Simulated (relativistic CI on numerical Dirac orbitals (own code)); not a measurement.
```
atom Pa  Z=91  charge=5  electrons=86
nucleus A=231  rms_radius_fm=5.6995
hamiltonian dirac-coulomb  breit=on  qed=on  c_scale=1
orbitals kli  potential=per-configuration
slater_scale 0.9
correlation none
mixing on
configurations
  [Xe] 4f14 5d10 6s2 6p6
  [Kr] 4d9 4f14 5s2 5p6 5d10 5f 6s2 6p6
end
absorption N4,5 T=10 lorentz=3 gauss=0.5
crystal_field Oh B40=-8430 B60=-3290
```

Multiplet model: relativistic Dirac–Coulomb–Breit theory, one configuration a step, Slater integrals scaled by 0.9, 10 K, Voigt broadening (Lorentzian 3 eV, Gaussian 0.5 eV full widths), computed with a radial Dirac CI code.

The N₄,₅ X-ray absorption spectrum that results:

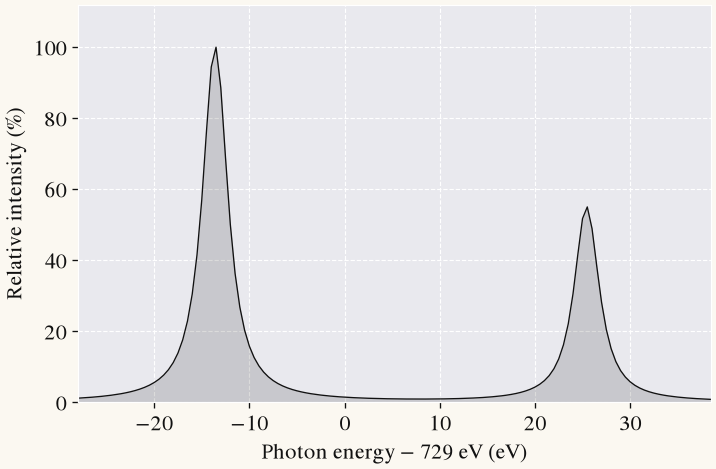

The main maxima lie at 715.4 eV (100) and 754.4 eV (55), heights in % of the largest; the centroid is at 729.2 eV. The lower edge holds 0.65 of the intensity (branching ratio, edges parted at 735 eV), and the core spin-orbit splitting of the orbitals is 40.3 eV. The ground state has S = 0.00.

Limits of the model: free-ion energies, so absolute edge positions are off by a few eV from solids.
